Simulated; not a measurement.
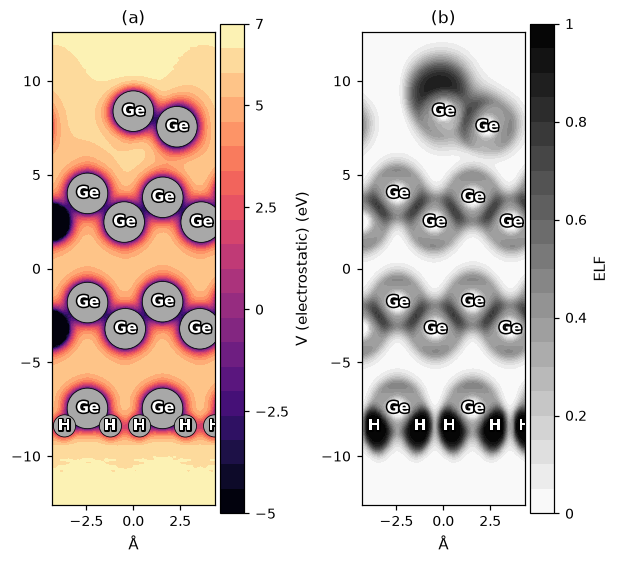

Figure 1: Ge$_{6}$H (slab). (a) electrostatic potential (local pseudopotential plus Hartree) felt by an electron; (b) electron localisation function on the (100) plane of the calculation cell, a cut from vacuum to vacuum. Grey discs cover the atomic cores in the potential map.

These are results of DFT PBEsol, scalar-relativistic, plane waves, PAW, not measurements.

In a PAW calculation such maps are meaningful between the atoms, not at the nuclei.

Question: What does the map show?

Answer: The section cuts through Ge and H sites.
Ge–H (1.54 Å): the ELF climbs to about 1 towards the hydrogen.
Ge–Ge (2.44 Å): the ELF peaks at about 0.75 between the atoms: a shared electron pair.
Ge–Ge (2.48 Å): the ELF peaks at about 0.75 between the atoms: a covalent bond.
The ELF also peaks beside Ge, away from the bonds: lone-pair regions.
The features right at Ge lie inside the PAW spheres, where the map follows smoothed inner orbitals and isn't to be read closely.
Outside the cores the potential energy rises away from the atoms and is highest in the vacuum; its zero is arbitrary.

Timing: the PBEsol relaxation behind this (56 atoms in its input) needed 15 min of wall time on 8 threads of Intel Xeon 6975P-C (Granite Rapids), with a peak memory of 16 GiB. Launch command: `dft run input.yaml --threads 8 --pin off --max-ram 20480MiB --backend cpu --events-out ev --progress --plain --runs-dir out`. The host was shared, and the program was a development build.
